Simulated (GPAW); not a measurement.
# TaSi2P4 monolayer: work function by functional and basis

Wanted: work functions and dipole of TaSi2P4 monolayer, with the cost of each level.

Method: GPAW, PAW setups; layer in a repeated cell with vacuum, relaxation of atoms and in-plane cell, in the first sound run; inputs show where later runs differ, in GPAW 26.7.0.

## Step 1: The starting structure

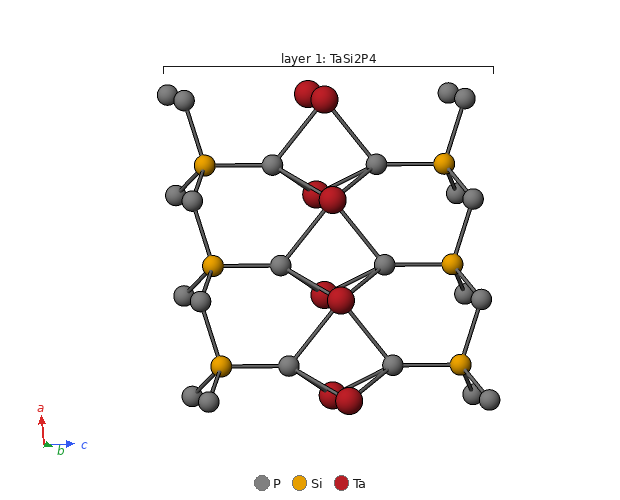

The cell as given, from the side, with the c axis across the page (phosphorus grey, silicon orange, tantalum red). 3×1×1 cells are drawn. Bonds to atoms that aren't drawn are left out. Some periodic images of atoms are drawn too.

The cell holds 7 atoms: 4 P, 2 Si and 1 Ta. Its edges and angles: a = 3.480 Å, b = 3.480 Å, c = 24.746 Å, α = 90.0°, β = 90.0°, γ = 120.0°. Vacuum lies along c.

## Step 2: Relaxing the atoms

Forces are removed first; all later runs use this geometry.

Contents of run.py:

```python
import json
import numpy as np
from ase import Atoms
from ase.filters import FrechetCellFilter
from ase.optimize import BFGS
from gpaw import GPAW, PW

slab = Atoms(
    ['P', 'Si', 'P', 'Ta', 'P', 'Si', 'P'],
    positions=[
        [0.00000, 0.00000, 8.00000],
        [-0.00000, 2.00918, 8.64444],
        [-0.00000, 2.00918, 10.75444],
        [0.00000, 0.00000, 12.37296],
        [-0.00000, 2.00918, 13.99147],
        [-0.00000, 2.00918, 16.10147],
        [0.00000, 0.00000, 16.74591]],
    cell=[[3.48, 0.0, 0.0], [-1.74, 3.01377, 0.0], [0.0, 0.0, 24.7459]],
    pbc=[True, True, True],
    magmoms=[0.0, 0.0, 0.0, 1.0, 0.0, 0.0, 0.0])

slab.calc = GPAW(mode=PW(600), xc='PBE', kpts={'size': (9, 9, 1), 'gamma': True},
                 occupations={'name': 'fermi-dirac', 'width': 0.05}, nbands='200%',
                 convergence={'density': 1e-05}, maxiter=200,
                 symmetry={'tolerance': 1e-3}, txt='slab.txt')
result = {}
# The in-plane cell is free; stress needs a cell that repeats along all three vectors
path = []
opt = BFGS(FrechetCellFilter(slab, mask=[1, 1, 0, 0, 0, 1]), maxstep=0.2)
opt.attach(lambda: path.append((slab.get_potential_energy(), slab.positions.tolist(), slab.get_forces().tolist())))
result['relaxed'] = bool(opt.run(fmax=0.02, steps=45))
result['path'] = path
result['cell'] = slab.cell.tolist()
print('in-plane lattice', slab.cell.cellpar().round(4)[[0, 1, 5]])
energy = slab.get_potential_energy()
fermi = slab.calc.get_fermi_level()
v = slab.calc.get_electrostatic_potential().mean((0, 1)) - fermi
n = slab.calc.get_pseudo_density().mean((0, 1))
L = slab.cell[2, 2]
z = np.arange(len(v)) * L / len(v)
low, high = slab.positions[:, 2].min(), slab.positions[:, 2].max()
below, above = np.interp([low - 5.8, high + 5.8], z, v)
slopes = [np.interp(x, z, np.gradient(v, z)) for x in (low - 5.8, high + 5.8)]
eps = np.array([[slab.calc.get_eigenvalues(k, s) for k in range(len(slab.calc.get_ibz_k_points()))]
                for s in range(slab.calc.get_number_of_spins())]) - fermi
top, bottom = eps[eps < 0].max(), eps[eps > 0].min()
dipole = slab.get_dipole_moment()[2]
print(f'energy {energy:.4f} eV, Fermi level {fermi:.4f} eV, dipole {dipole:.5f} e A')
print(f'potential 5.8 A off the faces, from the Fermi level: lower {below:.4f} eV, upper {above:.4f} eV')
print(f'slope of the potential there: lower {slopes[0]:.5f}, upper {slopes[1]:.5f} eV/A')
print(f'nearest levels on the mesh: {top:.4f} and {bottom:.4f} eV')
print('magnetic moment', round(slab.get_magnetic_moment(), 3))
result.update(energy=energy, fermi=fermi, dipole=dipole, below=below, above=above, slopes=slopes, edges=[top, bottom],
              z=z.tolist(), v=v.tolist(), n=n.tolist(), positions=slab.positions.tolist(),
              forces=slab.get_forces(apply_constraint=False).tolist(), moments=slab.get_magnetic_moments().tolist())
json.dump(result, open('result.json', 'w'))
```

Started as:

```bash
> OMP_NUM_THREADS=1 OPENBLAS_NUM_THREADS=1 python run.py
```

Output:

```text
Step          Energy          fmax
BFGS:    0      -42.195886        3.775826
BFGS:    1      -42.975549        3.118144
BFGS:    2      -44.158571        0.702711
BFGS:    3      -44.179274        0.379488
BFGS:    4      -44.209669        0.361490
BFGS:    5      -44.238162        0.379344
BFGS:    6      -44.257492        0.349459
BFGS:    7      -44.266710        0.191455
BFGS:    8      -44.269993        0.144658
BFGS:    9      -44.271197        0.117162
BFGS:   10      -44.272501        0.120464
BFGS:   11      -44.274723        0.148709
BFGS:   12      -44.277121        0.123385
BFGS:   13      -44.278432        0.059966
BFGS:   14      -44.278676        0.010977
in-plane lattice [  3.5371   3.5371 120.    ]
energy -44.2675 eV, Fermi level 0.5066 eV, dipole 0.00021 e A
potential 5.8 A off the faces, from the Fermi level: lower 5.3803 eV, upper 5.3798 eV
slope of the potential there: lower 0.00020, upper 0.00011 eV/A
nearest levels on the mesh: -0.0507 and 0.0429 eV
magnetic moment -0.0
```

It took 45 min on 1 thread of Arm Neoverse V1, shared host; peak memory 0.87 GiB.

Numbers from this step:

* dipole along the normal: 2.06e-4 e·Å
* levels nearest the Fermi level on the mesh: -0.05067, 0.04290 eV from the Fermi level
* sum of the site moments: 0 μB

The electrostatic potential energy of an electron (without an applied field's), less the Fermi level, planar mean oscillates, so the rows of the table below give means over windows of 1.68 Å about each position, cut where the curve ends. Its maxima inside the range that stand out by 2 % of the span (Å: eV): 8.2: -11.0, 9.8: 1.96, 11.5: -6.02, 13.3: -6.02, 14.9: 1.95, 16.5: -11.0. Its minima: 7.7: -14.2, 8.6: -12.4, 11.0: -11.9, 12.4: -18.0, 13.8: -11.9, 16.2: -12.4, 17.1: -14.3.

Electrostatic potential energy of an electron (without an applied field's), less the Fermi level, planar mean against z; means over each step:

| z (Å) | electrostatic potential energy of an electron (without an applied field's), less the Fermi level, planar mean (eV) |
| --- | --- |
| 0.84 | 5.38 |
| 2.52 | 5.38 |
| 4.20 | 5.38 |
| 5.88 | 4.74 |
| 7.56 | -8.56 |
| 9.24 | -4.16 |
| 10.92 | -6.88 |
| 12.60 | -11.8 |
| 14.28 | -4.64 |
| 15.96 | -7.69 |
| 17.64 | -4.51 |
| 19.32 | 5.21 |
| 21.00 | 5.38 |
| 22.68 | 5.38 |
| 24.36 | 5.38 |

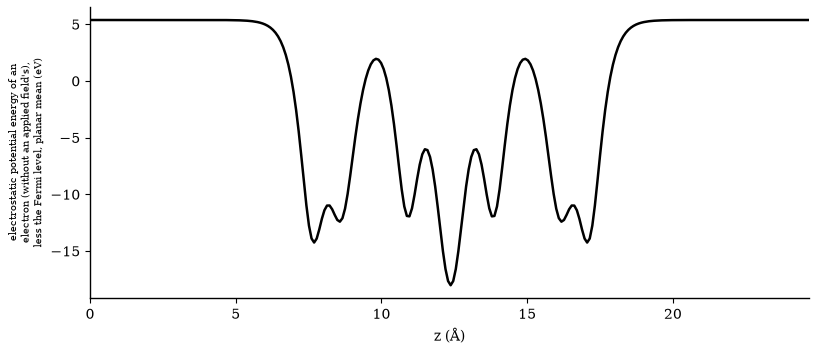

Electrostatic potential energy of an electron (without an applied field's), less the Fermi level, planar mean, plotted against z.

Pseudo valence density, planar mean against z:

| z (Å) | pseudo valence density, planar mean (e/Å³) |
| --- | --- |
| 4 | 5.4e-5 |
| 5 | 0.00101 |
| 6 | 0.0185 |
| 7 | 0.212 |
| 8 | 0.404 |
| 9 | 0.192 |
| 10 | 0.171 |
| 11 | 0.305 |
| 12 | 0.719 |
| 13 | 0.489 |
| 14 | 0.267 |
| 15 | 0.147 |
| 16 | 0.224 |
| 17 | 0.338 |
| 18 | 0.134 |
| 19 | 0.00906 |
| 20 | 4.7e-4 |
| 21 | 2.5e-5 |

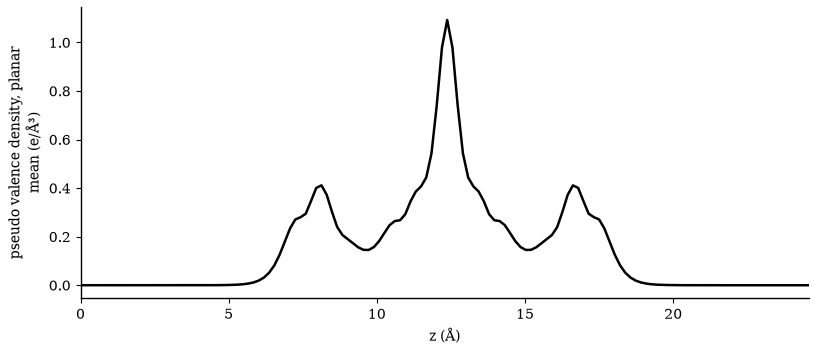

Pseudo valence density, planar mean, plotted against z.

The relaxation lowered the energy of the cell by 2.09 eV (energies extrapolated to zero smearing; the optimiser's log prints free energies). The largest force left on a free atom is 0.011 eV/Å.

## Step 3: The slab's potential

The work function is the vacuum plateau of the electrostatic potential less the Fermi level; a dipole layer lets the two faces have plateaus of their own.

This step: GPAW, PAW setups; slab in vacuum (GPAW 26.7.0).

The cell differs from the one that the last finished run ended in (c 24.746 → 25.494 Å).

run.py: that of step 2 with these lines changed.

```diff
@@ -3,4 +3,2 @@
 from ase import Atoms
-from ase.filters import FrechetCellFilter
-from ase.optimize import BFGS
 from gpaw import GPAW, PW
@@ -11,25 +9,18 @@
         [0.00000, 0.00000, 8.00000],
-        [-0.00000, 2.00918, 8.64444],
-        [-0.00000, 2.00918, 10.75444],
-        [0.00000, 0.00000, 12.37296],
-        [-0.00000, 2.00918, 13.99147],
-        [-0.00000, 2.00918, 16.10147],
-        [0.00000, 0.00000, 16.74591]],
-    cell=[[3.48, 0.0, 0.0], [-1.74, 3.01377, 0.0], [0.0, 0.0, 24.7459]],
-    pbc=[True, True, True],
+        [-0.00000, 2.04215, 9.00595],
+        [-0.00000, 2.04215, 11.27335],
+        [0.00000, -0.00000, 12.74675],
+        [-0.00000, 2.04215, 14.22014],
+        [-0.00000, 2.04215, 16.48754],
+        [0.00000, -0.00000, 17.49349]],
+    cell=[[3.53711, -0.0, 0.0], [-1.76856, 3.06323, 0.0], [0.0, 0.0, 25.4935]],
+    pbc=[True, True, False],
     magmoms=[0.0, 0.0, 0.0, 1.0, 0.0, 0.0, 0.0])
 
-slab.calc = GPAW(mode=PW(600), xc='PBE', kpts={'size': (9, 9, 1), 'gamma': True},
+slab.calc = GPAW(mode=PW(400), xc='PBE', kpts={'size': (9, 9, 1), 'gamma': True},
                  occupations={'name': 'fermi-dirac', 'width': 0.05}, nbands='200%',
                  convergence={'density': 1e-05}, maxiter=200,
+                 poissonsolver={'dipolelayer': 'xy'},
                  symmetry={'tolerance': 1e-3}, txt='slab.txt')
 result = {}
-# The in-plane cell is free; stress needs a cell that repeats along all three vectors
-path = []
-opt = BFGS(FrechetCellFilter(slab, mask=[1, 1, 0, 0, 0, 1]), maxstep=0.2)
-opt.attach(lambda: path.append((slab.get_potential_energy(), slab.positions.tolist(), slab.get_forces().tolist())))
-result['relaxed'] = bool(opt.run(fmax=0.02, steps=45))
-result['path'] = path
-result['cell'] = slab.cell.tolist()
-print('in-plane lattice', slab.cell.cellpar().round(4)[[0, 1, 5]])
 energy = slab.get_potential_energy()
```

Output:

```text
energy -44.2523 eV, Fermi level 0.3340 eV, dipole -0.00018 e A
potential 5.8 A off the faces, from the Fermi level: lower 5.3790 eV, upper 5.3815 eV
slope of the potential there: lower 0.00005, upper -0.00005 eV/A
nearest levels on the mesh: -0.0507 and 0.0429 eV
magnetic moment 0.0
```

Run time: 3.1 min. Hardware: 1 thread; peak memory 0.33 GiB.

This step gave:

```yaml
dipole_along_the_normal: -1.76e-4 e·Å
levels_nearest_the_fermi_level_on_the_mesh: -0.05069, 0.04291 eV from the Fermi level
upper_work_function: 5.381 eV
lower_work_function: 5.379 eV
```

The electrostatic potential energy of an electron (without an applied field's), less the Fermi level, planar mean oscillates, so the rows of the table below give means over windows of 1.7 Å about each position, cut where the curve ends. Its maxima inside the range that stand out by 2 % of the span (Å: eV): 8.5: -11.0, 10.2: 1.96, 11.9: -5.99, 13.6: -5.99, 15.3: 1.96, 17.0: -11.0. Its minima: 8.1: -14.2, 8.9: -12.4, 11.3: -12.0, 12.7: -18.0, 14.2: -12.0, 16.6: -12.4, 17.4: -14.2.

Table of electrostatic potential energy of an electron (without an applied field's), less the Fermi level, planar mean by z; means over each step:

| z (Å) | electrostatic potential energy of an electron (without an applied field's), less the Fermi level, planar mean (eV) |
| --- | --- |
| 0.85 | 5.38 |
| 2.55 | 5.38 |
| 4.25 | 5.38 |
| 5.95 | 5.11 |
| 7.65 | -6.08 |
| 9.35 | -6.16 |
| 11.05 | -5.64 |
| 12.75 | -11.8 |
| 14.45 | -5.61 |
| 16.15 | -6.21 |
| 17.85 | -6.02 |
| 19.55 | 5.11 |
| 21.25 | 5.38 |
| 22.95 | 5.38 |
| 24.65 | 5.38 |

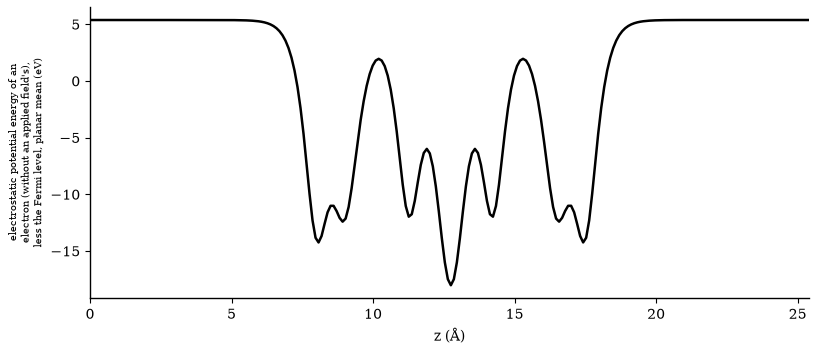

Electrostatic potential energy of an electron (without an applied field's), less the Fermi level, planar mean, plotted against z.

The pseudo valence density, planar mean oscillates, so the rows of the table below give means over windows of 2 Å about each position, cut where the curve ends. Its maxima inside the range that stand out by 2 % of the span (Å: e/Å³): 8.5: 0.412, 12.7: 1.09, 17.0: 0.412. Its minima: 10.0: 0.144, 15.5: 0.144.

Pseudo valence density, planar mean against z; means over each step:

| z (Å) | pseudo valence density, planar mean (e/Å³) |
| --- | --- |
| 4 | 6.0e-5 |
| 6 | 0.0193 |
| 8 | 0.289 |
| 10 | 0.191 |
| 12 | 0.570 |
| 14 | 0.381 |
| 16 | 0.218 |
| 18 | 0.218 |
| 20 | 0.00479 |
| 22 | 1.3e-5 |

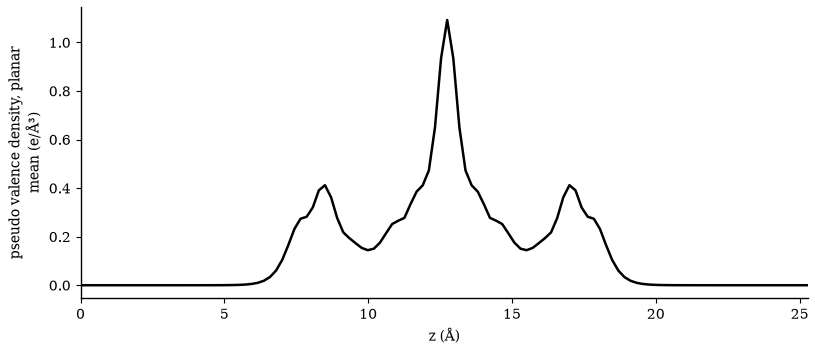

Pseudo valence density, planar mean against z.

The potential is flat to 5.3e-5 eV/Å where it is read, so the vacuum is wide enough.

## Step 4: Self-consistent run: xc = "vdW-DF2"

The same geometry under vdW-DF2, to see how far the functional moves the levels against the vacuum (the van der Waals functionals take revPBE setups).

run.py: that of step 3 with these lines changed.

```diff
@@ -19,3 +19,3 @@
 
-slab.calc = GPAW(mode=PW(400), xc='PBE', kpts={'size': (9, 9, 1), 'gamma': True},
+slab.calc = GPAW(mode=PW(400), xc='vdW-DF2', kpts={'size': (9, 9, 1), 'gamma': True},
                  occupations={'name': 'fermi-dirac', 'width': 0.05}, nbands='200%',
```

Output:

```text
energy -339.2381 eV, Fermi level 0.2340 eV, dipole -0.00018 e A
potential 5.8 A off the faces, from the Fermi level: lower 5.6667 eV, upper 5.6693 eV
slope of the potential there: lower 0.00004, upper -0.00004 eV/A
nearest levels on the mesh: -0.0673 and 0.0561 eV
magnetic moment 0.0
```

It took 3.7 min on 1 thread; peak memory 0.53 GiB.

This step gave:

```
dipole along the normal                    : -1.77e-4 e·Å
levels nearest the Fermi level on the mesh : -0.06734, 0.05611 eV from the Fermi level
upper work function                        : 5.669 eV
lower work function                        : 5.667 eV
```

The electrostatic potential energy of an electron (without an applied field's), less the Fermi level, planar mean oscillates, so the rows of the table below give means over windows of 1.7 Å about each position, cut where the curve ends. Its maxima inside the range that stand out by 2 % of the span (Å: eV): 8.5: -10.9, 10.2: 1.71, 11.9: -6.14, 13.6: -6.14, 15.3: 1.71, 17.0: -10.9. Its minima: 8.1: -14.2, 8.9: -12.4, 11.3: -12.0, 12.7: -18.4, 14.2: -12.0, 16.6: -12.4, 17.4: -14.2.

Table of electrostatic potential energy of an electron (without an applied field's), less the Fermi level, planar mean by z; means over each step:

| z (Å) | electrostatic potential energy of an electron (without an applied field's), less the Fermi level, planar mean (eV) |
| --- | --- |
| 0.85 | 5.67 |
| 2.55 | 5.67 |
| 4.25 | 5.66 |
| 5.95 | 5.35 |
| 7.65 | -6.04 |
| 9.35 | -6.29 |
| 11.05 | -5.78 |
| 12.75 | -12.0 |
| 14.45 | -5.75 |
| 16.15 | -6.34 |
| 17.85 | -5.98 |
| 19.55 | 5.36 |
| 21.25 | 5.67 |
| 22.95 | 5.67 |
| 24.65 | 5.67 |

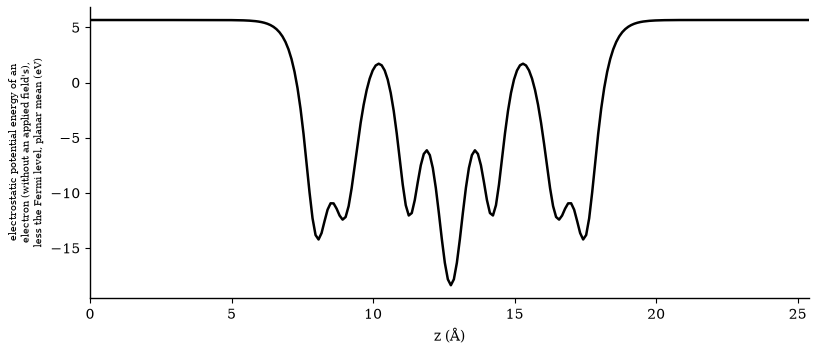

Electrostatic potential energy of an electron (without an applied field's), less the Fermi level, planar mean against z.

The pseudo valence density, planar mean oscillates, so the rows of the table below give means over windows of 2.5 Å about each position, cut where the curve ends. Its maxima inside the range that stand out by 2 % of the span (Å: e/Å³): 8.5: 0.416, 12.7: 1.09, 17.0: 0.416. Its minima: 10.0: 0.142, 15.5: 0.142.

The pseudo valence density, planar mean by z; means over each step:

| z (Å) | pseudo valence density, planar mean (e/Å³) |
| --- | --- |
| 2.5 | 2.0e-6 |
| 5.0 | 0.00215 |
| 7.5 | 0.215 |
| 10.0 | 0.209 |
| 12.5 | 0.593 |
| 15.0 | 0.224 |
| 17.5 | 0.262 |
| 20.0 | 0.00822 |
| 22.5 | 7.1e-6 |

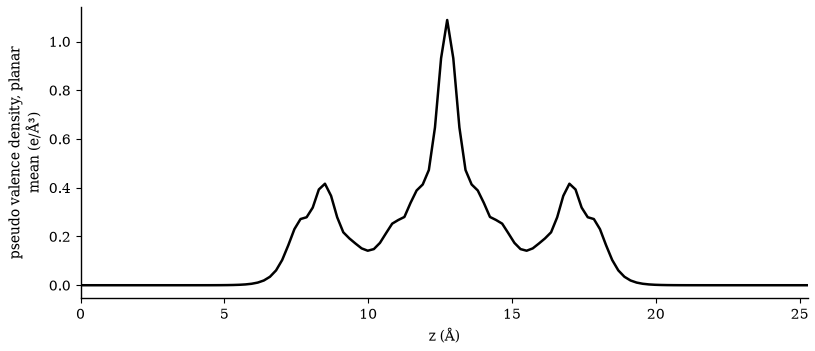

Pseudo valence density, planar mean, plotted against z.

Force by atom:

| atom | x (eV/Å) | y (eV/Å) | z (eV/Å) | size |
| --- | --- | --- | --- | --- |
| P1 | 0.000 | 0.000 | -0.220 | 0.220 |
| Si2 | 0.000 | 0.000 | -0.111 | 0.111 |
| P3 | 0.000 | 0.000 | -0.367 | 0.367 |
| Ta4 | 0.000 | 0.000 | 0.000 | 0.000 |
| P5 | 0.000 | 0.000 | 0.367 | 0.367 |
| Si6 | 0.000 | 0.000 | 0.111 | 0.111 |
| P7 | 0.000 | 0.000 | 0.220 | 0.220 |

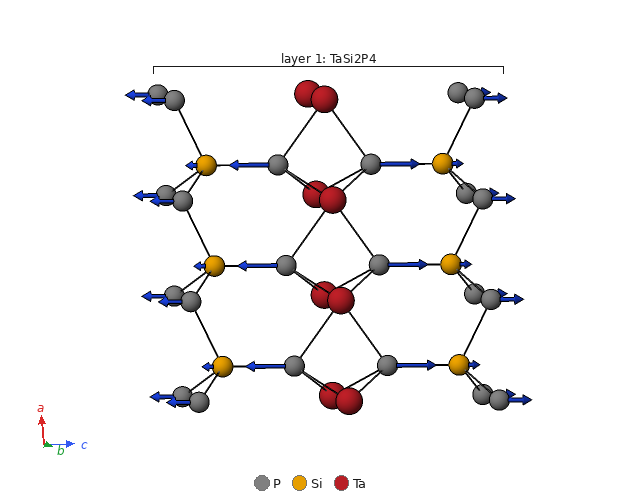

Force as arrows, the longest 0.367 eV/Å. Bonds to atoms that aren't drawn are left out. 3×1×1 cells are drawn. Some periodic images of atoms are drawn too.

The upper face's work function is 5.669 eV, against 5.381 eV in the first plane-wave PBE run at this geometry.

## Step 5: Self-consistent run: xc = "LDA"

The same geometry under LDA, to see how far the functional moves the levels against the vacuum.

run.py: that of step 4 with these lines changed.

```diff
@@ -19,3 +19,3 @@
 
-slab.calc = GPAW(mode=PW(400), xc='vdW-DF2', kpts={'size': (9, 9, 1), 'gamma': True},
+slab.calc = GPAW(mode=PW(400), xc='LDA', kpts={'size': (9, 9, 1), 'gamma': True},
                  occupations={'name': 'fermi-dirac', 'width': 0.05}, nbands='200%',
```

Output:

```text
energy -48.8338 eV, Fermi level 0.0952 eV, dipole -0.00018 e A
potential 5.8 A off the faces, from the Fermi level: lower 5.6042 eV, upper 5.6068 eV
slope of the potential there: lower 0.00005, upper -0.00005 eV/A
nearest levels on the mesh: -0.0408 and 0.0391 eV
magnetic moment 0.0
```

Elapsed: 2.7 min, on 1 thread; peak memory 0.31 GiB.

Numbers from this step:

```
dipole along the normal                    : -1.76e-4 e·Å
levels nearest the Fermi level on the mesh : -0.04080, 0.03915 eV from the Fermi level
upper work function                        : 5.607 eV
lower work function                        : 5.604 eV
```

The electrostatic potential energy of an electron (without an applied field's), less the Fermi level, planar mean oscillates, so the rows of the table below give means over windows of 1.7 Å about each position, cut where the curve ends. Its maxima inside the range that stand out by 2 % of the span (Å: eV): 8.5: -10.8, 10.2: 2.20, 11.9: -5.67, 13.6: -5.67, 15.3: 2.20, 17.0: -10.8. Its minima: 8.1: -14.0, 8.9: -12.2, 11.3: -11.7, 12.7: -17.6, 14.2: -11.7, 16.6: -12.2, 17.4: -14.0.

Table of electrostatic potential energy of an electron (without an applied field's), less the Fermi level, planar mean by z; means over each step:

| z (Å) | electrostatic potential energy of an electron (without an applied field's), less the Fermi level, planar mean (eV) |
| --- | --- |
| 0.85 | 5.60 |
| 2.55 | 5.60 |
| 4.25 | 5.60 |
| 5.95 | 5.33 |
| 7.65 | -5.87 |
| 9.35 | -5.91 |
| 11.05 | -5.38 |
| 12.75 | -11.4 |
| 14.45 | -5.35 |
| 16.15 | -5.96 |
| 17.85 | -5.81 |
| 19.55 | 5.34 |
| 21.25 | 5.61 |
| 22.95 | 5.61 |
| 24.65 | 5.61 |

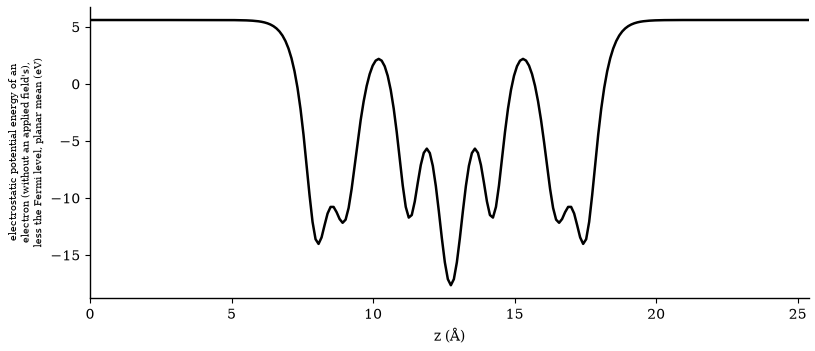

Electrostatic potential energy of an electron (without an applied field's), less the Fermi level, planar mean against z.

The upper face's work function is 5.607 eV, against 5.381 eV in the first plane-wave PBE run at this geometry.

(Part 1 of 2 ends here.)

[Logs are printed without paths, hosts, clocks, repeated set-up lines and the standing remarks that a program may print on its own settings, such as how far it seeks lower states.]

[Hosts, paths, dates, database ids (printed as entryN), source tags and the programs' standing remarks are cut or masked in the printed files.]
